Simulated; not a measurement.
# BCl2F: molecular dynamics, part 2 of 2

Aim: follow the molecule's vibrations and see whether its bonds hold. The start is relaxed first. Runs: 150 steps of 2 fs at constant energy, with velocities drawn for 400 K; 150 steps of 2 fs under a Langevin thermostat at 300 K. SMILES of the start: FB(Cl)Cl.

RKS PBE0/6-31G. The steps go on from the part before.

### 6 Frames from the trajectory

Positions (Å) and forces (eV/Å):

```xyz
4
time_fs=38.0 T=305 dE=0.0250
F     0.129   -1.222   -0.790    0.051    0.429    0.066
B     0.033   -0.062   -0.087   -0.549   -0.437    0.337
Cl   -1.591    0.361    0.579    0.634   -0.009   -0.299
Cl    1.491    0.879    0.259   -0.137    0.017   -0.105
4
time_fs=76.0 T=134 dE=0.0697
F     0.135   -1.187   -0.802    0.101   -0.706   -0.100
B     0.053   -0.131    0.017   -0.921    0.355   -0.557
Cl   -1.556    0.373    0.564   -0.126   -0.115    0.280
Cl    1.446    0.869    0.249    0.946    0.466    0.377
4
time_fs=112.0 T=73 dE=0.0856
F     0.129   -1.257   -0.795   -0.001    1.065    0.146
B     0.024   -0.050   -0.148   -0.368   -0.929    0.780
Cl   -1.575    0.369    0.586    0.561   -0.047   -0.545
Cl    1.478    0.886    0.272   -0.192   -0.089   -0.381
4
time_fs=150.0 T=88 dE=0.0815
F     0.134   -1.173   -0.796    0.087   -1.009   -0.232
B     0.040   -0.141    0.041   -0.323    1.085   -0.482
Cl   -1.579    0.365    0.560    0.085   -0.101    0.328
Cl    1.474    0.873    0.241    0.151    0.026    0.387
4
time_fs=188.0 T=179 dE=0.0580
F     0.135   -1.230   -0.778   -0.123    0.662   -0.049
B    -0.003   -0.036   -0.129    0.549   -0.966    0.463
Cl   -1.566    0.362    0.578   -0.266    0.212   -0.147
Cl    1.473    0.875    0.266   -0.160    0.091   -0.267
4
time_fs=224.0 T=193 dE=0.0546
F     0.131   -1.222   -0.817    0.028   -0.431    0.050
B     0.020   -0.162   -0.006    0.409    1.253   -0.213
Cl   -1.565    0.379    0.570   -0.025   -0.251    0.128
Cl    1.467    0.892    0.258   -0.413   -0.572    0.036
4
time_fs=262.0 T=244 dE=0.0414
F     0.141   -1.198   -0.773   -0.184    0.257    0.034
B    -0.008   -0.046   -0.058    1.026   -0.968   -0.440
Cl   -1.564    0.357    0.567   -0.952    0.383    0.342
Cl    1.470    0.865    0.252    0.110    0.328    0.065
4
time_fs=300.0 T=311 dE=0.0236
F     0.129   -1.228   -0.791    0.022   -0.127   -0.169
B     0.008   -0.098   -0.078    0.416    0.621    0.543
Cl   -1.584    0.365    0.575    0.268   -0.049   -0.161
Cl    1.492    0.889    0.260   -0.706   -0.445   -0.212
```

On run 1: The temperature starts at 400 K and averages 202 K in the second half, where it ranges from 81 to 348 K; a mean near half the start is what vibrations about a minimum give, since they share energy equally between motion and strain. The total energy strays from its start by at most 0.33 meV/atom, 2.5 % of the mean kinetic energy, fair for a step of 2 fs. The bonds all hold.

### 7 Run 2

150 steps of 2 fs under a Langevin thermostat at 300 K, starting from the last frame of an earlier run, with new velocities.

The input, input.yaml:

```yaml
crystal:
  periodic: [false, false, false]
  atoms:
    - { symbol: F, position_ang: [0.128537, -1.228526, -0.791403] }
    - { symbol: B, position_ang: [0.008007, -0.097587, -0.078228] }
    - { symbol: Cl, position_ang: [-1.584413, 0.36551, 0.575255] }
    - { symbol: Cl, position_ang: [1.491975, 0.888869, 0.260173] }
basis:
  gaussian: { orbitals: "6-31G" }
hamiltonian:
  xc: pbe0
md:
  timestep: 2.0
  n_steps: 150
  ensemble: nvt_langevin
  temperature: 300.0
  initial_velocities: maxwell_boltzmann
  seed: 808586
  friction: 0.05
scf:
  lower_state_search: "off"
```

The run is started by

```console
> dft run input.yaml --threads 1 --pin off --max-ram 2048MiB --backend cpu --events-out ev --progress --plain --runs-dir out
```

What it wrote, cut to the lines that bear on the results:

```text
Warning: RAYON_NUM_THREADS=1 ignored (pool sized by the plan → 1); use --threads N
[...]
Functional definition: PBE0
[...]
518 factors; integrals over basis functions are off by at most 1.1e-4 eV
[...]
mean field -28427.48327517 eV, -1044.6907415223 hartree, gradient 9.0e-7 eV, S^2 0.000000; 0 other end points of the search recorded, 0 dependent functions left out
[...]
reference -28427.48329102 eV, -1044.6907421046 hartree; 24, 24 occupied and 20, 20 virtual orbitals, 518 factors
md step     0: t =     0.00 fs  T =   225.0 K  F+E_penalty+E_count = -28427.48327517 eV  E_kin = 0.116334 eV  (12 SCF iters)
[...]
md step    19: t =    38.00 fs  T =   173.0 K  F+E_penalty+E_count = -28427.44534718 eV  E_kin = 0.089438 eV  (17 SCF iters)
[...]
md step    38: t =    76.00 fs  T =   224.2 K  F+E_penalty+E_count = -28427.40240948 eV  E_kin = 0.115927 eV  (17 SCF iters)
[...]
md step    57: t =   114.00 fs  T =   265.3 K  F+E_penalty+E_count = -28427.46234441 eV  E_kin = 0.137159 eV  (18 SCF iters)
[...]
md step    74: t =   148.00 fs  T =   184.9 K  F+E_penalty+E_count = -28427.42312198 eV  E_kin = 0.095587 eV  (16 SCF iters)
md step    75: t =   150.00 fs  T =   133.9 K  F+E_penalty+E_count = -28427.40181279 eV  E_kin = 0.069219 eV  (17 SCF iters)
```

### 8 More of the same log: dynamics from the last frame of an earlier run

Output, continued, cut to the lines that bear on the results:

```text
md step    76: t =   152.00 fs  T =   141.2 K  F+E_penalty+E_count = -28427.39424786 eV  E_kin = 0.072988 eV  (18 SCF iters)
[...]
md step    94: t =   188.00 fs  T =   196.4 K  F+E_penalty+E_count = -28427.30803580 eV  E_kin = 0.101533 eV  (18 SCF iters)
[...]
md step   112: t =   224.00 fs  T =   283.8 K  F+E_penalty+E_count = -28427.45752192 eV  E_kin = 0.146744 eV  (18 SCF iters)
[...]
md step   130: t =   260.00 fs  T =   305.9 K  F+E_penalty+E_count = -28427.39316870 eV  E_kin = 0.158143 eV  (17 SCF iters)
[...]
md step   148: t =   296.00 fs  T =   436.8 K  F+E_penalty+E_count = -28427.43385578 eV  E_kin = 0.225865 eV  (17 SCF iters)
[...]
md step   149: t =   298.00 fs  T =   440.4 K  F+E_penalty+E_count = -28427.42548046 eV  E_kin = 0.227730 eV  (18 SCF iters)
[...]
md step   150: t =   300.00 fs  T =   314.9 K  F+E_penalty+E_count = -28427.40628414 eV  E_kin = 0.162796 eV  (16 SCF iters)
Total energy: -28427.40629992 eV, -1044.6879127339 hartree
Atom 0 at     0.497703    -1.305078    -0.655713 Å, force     0.339880    -0.996003    -0.401819 eV/Å
Atom 1 at     0.028578    -0.192693    -0.130185 Å, force    -1.084491     1.844228     0.744038 eV/Å
Atom 2 at    -1.721465     0.091939     0.198079 Å, force     0.245759    -0.621314    -0.232053 eV/Å
Atom 3 at     1.063264     1.197334     0.273851 Å, force     0.498852    -0.226912    -0.110166 eV/Å
Dipole moment:     0.038475    -0.048885    -0.014380 e Å
Checks for a lower state left out: stability, starts, cluster_reference, orbital_swaps, neighbouring_geometries, increment
```

Wall time 2.5 min (1 thread of an Arm CPU, shared host); peak memory 0.21 GiB.

### 9 What the atoms did

The trajectory, every 8 steps (energies from step 0):

```csv
time (fs),T (K),potential energy change (meV/atom)
0.0,225,0.0
16.0,194,-2.5
32.0,209,-2.5
48.0,681,6.2
64.0,286,5.2
80.0,208,19.4
96.0,364,6.6
112.0,301,7.1
128.0,222,9.7
144.0,247,14.4
160.0,407,4.4
176.0,161,13.3
192.0,431,20.5
208.0,251,11.0
224.0,284,6.4
240.0,363,19.9
256.0,221,23.4
272.0,224,0.5
288.0,324,21.2
300.0,315,19.2
```

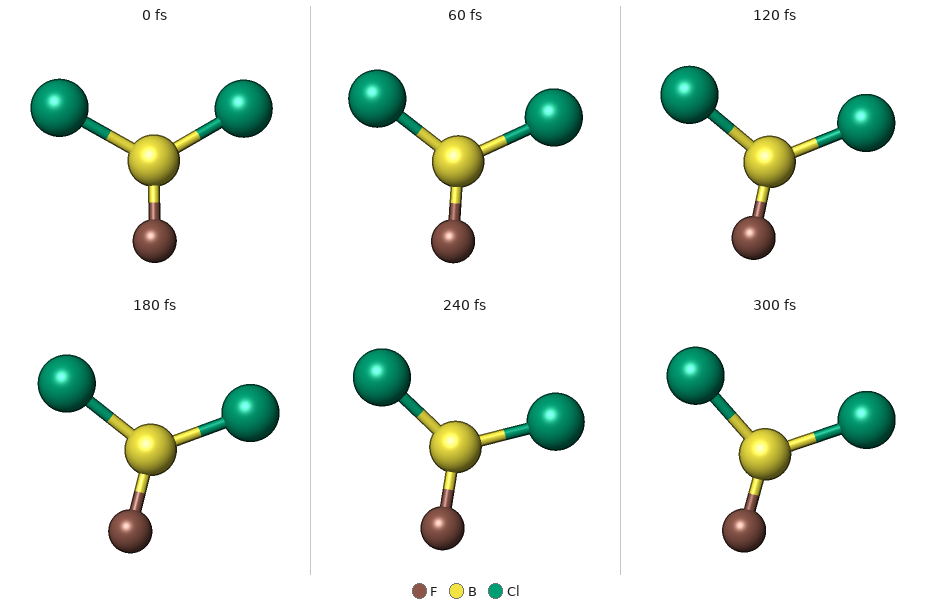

Six frames of the run, seen from a chosen angle. Sticks join atoms within a bonding distance in each frame.

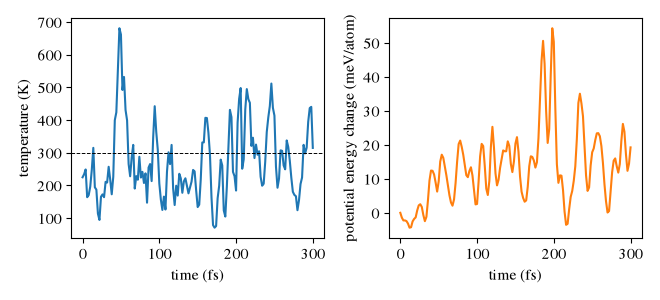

Traces against time; each panel has its own scale. The dashed line is the set temperature.

### 10 Frames from the trajectory

Extended XYZ, with forces in eV/Å:

```xyz
4
time_fs=38.0 T=173 dE=0.0379
F     0.225   -1.246   -0.677   -0.519    1.021    0.628
B    -0.027   -0.063    0.001    1.543   -1.111   -0.855
Cl   -1.599    0.368    0.557   -1.071    0.061    0.237
Cl    1.377    0.988    0.286    0.047    0.029   -0.010
4
time_fs=76.0 T=224 dE=0.0809
F     0.285   -1.320   -0.687   -0.591    1.231    0.329
B    -0.077   -0.118   -0.111    1.341   -0.417    0.519
Cl   -1.719    0.217    0.453    0.005   -0.164   -0.344
Cl    1.272    1.039    0.339   -0.755   -0.650   -0.504
4
time_fs=112.0 T=301 dE=0.0284
F     0.349   -1.254   -0.577   -0.494    0.465    0.612
B    -0.048   -0.104    0.067    0.482   -0.701   -1.146
Cl   -1.750    0.198    0.374   -0.196   -0.093    0.204
Cl    1.212    1.097    0.311    0.207    0.329    0.329
4
time_fs=150.0 T=134 dE=0.0815
F     0.354   -1.219   -0.697   -0.543    0.004    0.071
B    -0.071   -0.090   -0.076    2.098   -0.100   -0.345
Cl   -1.677    0.255    0.362   -1.866   -0.075    0.257
Cl    1.197    1.094    0.308    0.311    0.170    0.018
4
time_fs=188.0 T=196 dE=0.1752
F     0.428   -1.212   -0.731   -1.482    2.331    1.254
B    -0.058   -0.016   -0.087    0.895   -1.883   -0.786
Cl   -1.790    0.245    0.336    0.910   -0.355   -0.396
Cl    1.210    1.162    0.335   -0.323   -0.093   -0.073
4
time_fs=224.0 T=284 dE=0.0258
F     0.460   -1.159   -0.697    0.672   -1.405   -0.785
B     0.062   -0.080   -0.058   -0.364    0.825    0.333
Cl   -1.639    0.065    0.312   -0.746    0.141    0.260
Cl    1.222    1.168    0.337    0.438    0.440    0.191
4
time_fs=262.0 T=261 dE=0.0785
F     0.438   -1.307   -0.652    0.067    1.573    0.375
B     0.051   -0.076   -0.141   -0.399   -1.033    0.330
Cl   -1.710    0.091    0.201    0.473    0.064   -0.244
Cl    1.179    1.212    0.383   -0.141   -0.604   -0.462
4
time_fs=300.0 T=315 dE=0.0770
F     0.498   -1.305   -0.656    0.340   -0.996   -0.402
B     0.029   -0.193   -0.130   -1.085    1.844    0.744
Cl   -1.722    0.092    0.198    0.246   -0.621   -0.232
Cl    1.063    1.197    0.274    0.499   -0.227   -0.110
```

On run 2: Against a set 300 K the second half averages 289 K with a spread of 111 K. The bonds all hold.

### 11 Results

The summary covers parts 1 to 2.

| quantity | value |
| --- | --- |
| relaxation of the start | 3 moves, 0.616 eV lower |
| run 1: length | 150 steps of 2 fs |
| run 1: temperature, first and last step | 400 and 311 K |
| run 1: temperature, second half | mean 202 K, from 81 to 348 K |
| run 1: potential energy, second half | +13 meV/atom from this run's first step |
| run 1: largest change of the total energy | 0.33 meV/atom |
| run 1: bonds formed or broken | 0 |
| run 2: length | 150 steps of 2 fs |
| run 2: temperature, first and last step | 225 and 315 K |
| run 2: temperature, second half | mean 289 K, from 71 to 512 K |
| run 2: potential energy, second half | +17 meV/atom from this run's first step |
| run 2: bonds formed or broken | 0 |

What this shows: Mean temperatures of the second halves: 202 K, 289 K. No bond formed or broke in any run. 300 fs on 4 atoms is far too short and small for converged averages. In so small a basis the energies are only a sketch.
